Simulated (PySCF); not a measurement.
**Run report: C4H2BrOS (charge −1), NMR shielding calculation**

- system: C4H2BrOS, charge −1
- method: GIAO revPBE/6-31G* NMR shielding, non-relativistic, gas phase (PySCF 2.14.0)

The geometry comes from this level: GFN2-xTB. It belongs to a series of runs on one base structure; here: revPBE/6-31G*; grid level 4; damp 0.2. Figures and captions count atoms from 1; the log counts them from 0 in places.

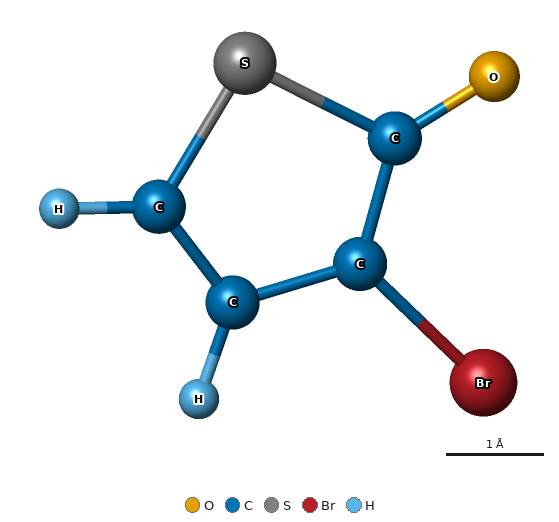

*The input geometry (ball-and-stick view, seen at a tilt).*

Bond lengths as drawn: Br–C 1.91 Å, C–C 1.35 to 1.41 Å, C–H 1.07 to 1.08 Å, C–O 1.22 Å and C–S 1.75 to 1.86 Å.

### Input file
```
{"job": {"kind": "nmr", "xc": "revPBE", "basis": "6-31G*", "pop": false, "grid": 4, "scf": {"damp": 0.2}}, "charge": -1, "multiplicity": 1}
O     -2.235678    -1.359250     0.225165
C     -1.143408    -0.819504     0.123738
S      0.395990    -1.812915    -0.203452
C      1.398173    -0.382314    -0.197215
C      0.677039     0.737567     0.024940
C     -0.696825     0.483997     0.196353
Br    -1.929037     1.912120     0.524136
H      2.453152    -0.485028    -0.360674
H      1.094155     1.731321     0.069068
```

The first line tells a small driver script what to run in PySCF; the rest is the geometry in Å.

Run as:
```bash
OMP_NUM_THREADS=1 python <driver script> task.json out
```

### Log
```
damping 0.20 in the first 6 cycles
final grid: 232984 points
cycle   1  E = -3200.3411544065  dE =  1.411e-01  |g| = 9.467e-01  |ddm| = 3.778e+00
cycle   2  E = -3199.1231096584  dE =  1.218e+00  |g| = 2.348e+00  |ddm| = 3.952e+00
cycle   3  E = -3197.8019465796  dE =  1.321e+00  |g| = 3.275e+00  |ddm| = 5.192e+00
cycle   4  E = -3183.2520779374  dE =  1.455e+01  |g| = 5.436e+00  |ddm| = 1.567e+01
cycle   5  E = -3088.4111597226  dE =  9.484e+01  |g| = 1.465e+01  |ddm| = 3.130e+01
cycle   6  E = -3060.2886210595  dE =  2.812e+01  |g| = 1.494e+01  |ddm| = 3.312e+01
cycle   7  E = -2976.8997654365  dE =  8.339e+01  |g| = 1.406e+01  |ddm| = 2.712e+01
cycle   8  E = -3152.6383691061  dE = -1.757e+02  |g| = 7.833e+00  |ddm| = 3.036e+01
cycle   9  E = -3157.5364322960  dE = -4.898e+00  |g| = 8.659e+00  |ddm| = 3.763e+01
cycle  10  E = -3197.8666493278  dE = -4.033e+01  |g| = 3.077e+00  |ddm| = 2.854e+01
cycle  11  E = -3192.5888738501  dE =  5.278e+00  |g| = 4.034e+00  |ddm| = 1.488e+01
cycle  12  E = -3200.2332833242  dE = -7.644e+00  |g| = 1.048e+00  |ddm| = 1.440e+01
cycle  13  E = -3200.3285504479  dE = -9.527e-02  |g| = 9.450e-01  |ddm| = 2.358e+00
cycle  14  E = -3200.4831879530  dE = -1.546e-01  |g| = 4.387e-01  |ddm| = 1.244e+00
cycle  15  E = -3200.5408534249  dE = -5.767e-02  |g| = 1.263e-01  |ddm| = 7.166e-01
cycle  16  E = -3200.5454821024  dE = -4.629e-03  |g| = 4.024e-02  |ddm| = 1.949e-01
cycle  17  E = -3200.5456630090  dE = -1.809e-04  |g| = 3.225e-02  |ddm| = 8.062e-02
cycle  18  E = -3200.5459210427  dE = -2.580e-04  |g| = 7.289e-03  |ddm| = 4.307e-02
cycle  19  E = -3200.5459350753  dE = -1.403e-05  |g| = 1.922e-03  |ddm| = 1.142e-02
cycle  20  E = -3200.5459360231  dE = -9.478e-07  |g| = 7.612e-04  |ddm| = 3.162e-03
cycle  21  E = -3200.5459361709  dE = -1.478e-07  |g| = 8.680e-05  |ddm| = 9.154e-04
cycle  22  E = -3200.5459361709  dE = -4.184e-11  |g| = 8.973e-05  |ddm| = 2.371e-04
cycle  23  E = -3200.5459361729  dE = -1.965e-09  |g| = 2.420e-05  |ddm| = 1.228e-04
cycle  24  E = -3200.5459361729  dE = -5.457e-11  |g| = 1.922e-05  |ddm| = 5.420e-05
converged SCF energy = -3200.5459361729

GIAO shielding tensors (ppm)
atom      isotropic    diamagn.    paramagn.     s11        s22        s33       span
  0 O       36.936     397.426    -360.490   -174.799      7.268    278.340    453.139
  1 C       35.771     254.179    -218.408    -17.276     47.455     77.135     94.411
  2 S      374.541    1059.408    -684.867    141.109    474.019    508.494    367.385
  3 C      111.998     260.458    -148.460     45.562    136.733    153.699    108.137
  4 C       80.837     254.455    -173.618      8.245     88.797    145.471    137.226
  5 C      113.763     255.201    -141.438     94.362    106.693    140.234     45.872
  6 Br    2442.060    3121.094    -679.034   2081.027   2226.474   3018.678    937.651
  7 H       28.436      31.428      -2.992     24.781     27.698     32.829      8.048
  8 H       27.036      30.884      -3.848     24.084     27.283     29.741      5.658
```

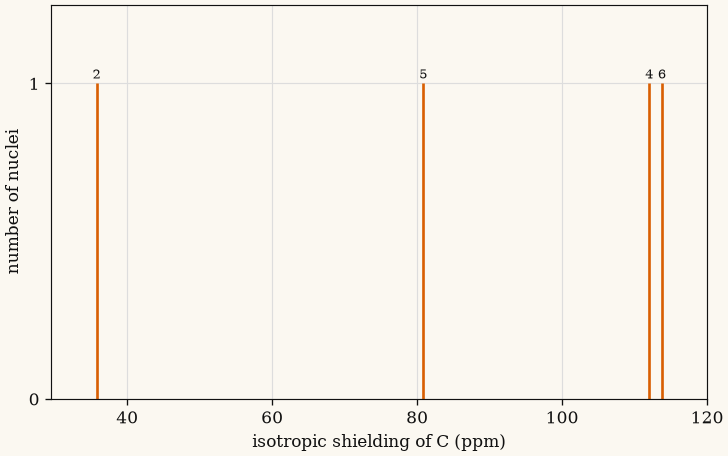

*Isotropic shieldings of the carbon nuclei in this fixed geometry, labelled by atom number; shielding grows to the right, so chemical shift grows to the left.*

The least shielded is C2 (35.8 ppm), the most shielded C6 (113.8 ppm).

### Summary

| quantity | value |
| --- | --- |
| outcome | converged |
| total energy | −3200.545936 hartree |
| HOMO | 0.99 eV |
| LUMO | 3.65 eV |
| isotropic shielding, O | 36.9 ppm |
| isotropic shielding, C | 35.8 to 113.8 ppm |
| isotropic shielding, S | 374.5 ppm |
| isotropic shielding, Br | 2442.1 ppm |
| isotropic shielding, H | 27.0 to 28.4 ppm |
| hardware | 1 CPU thread, shared host |
| wall time | 2.4 min |
| peak memory | 0.65 GiB |

### Remarks

Settings chosen away from the usual ones: revPBE/6-31G*; grid level 4; damp 0.2. Spin–orbit coupling is left out, which matters for the heavy atoms. The highest filled orbital lies above zero: either the extra electron isn't bound at this level, or the self-interaction error of the functional lifts the level.

Hardware used: one thread of AMD EPYC. The machine was shared with other jobs.
